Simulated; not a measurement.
# Bands of honeycomb SnS bilayer along high-symmetry lines

Honeycomb SnS bilayer, a = 3.626 Å in the plane. The bands below were computed with PBE and spin–orbit coupling (a plane-wave cutoff of 420 eV and 12 × 12 × 1 k-points). Zero is the top of the valence band.

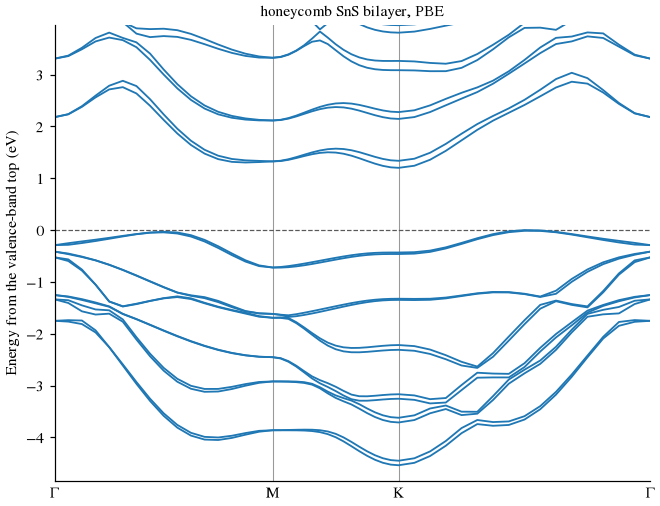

**Where on the path is the highest filled state?** Between Γ and K (about 50 % of the way from Γ).

**Where does the lowest empty state lie?** At K.

**Is the gap on this path direct, and how large is it?** Indirect, 1.20 eV; the smallest vertical gap is 1.63 eV.

Gaps from PBE tend to fall short of measured ones, often by a third or more.

The run (SCF and bands, PBE, spin-orbit, SnS, 4 atoms, k-mesh 12×12×1, cutoff 420 eV) took 60 s on 4 threads of Arm Neoverse V2, shared host.
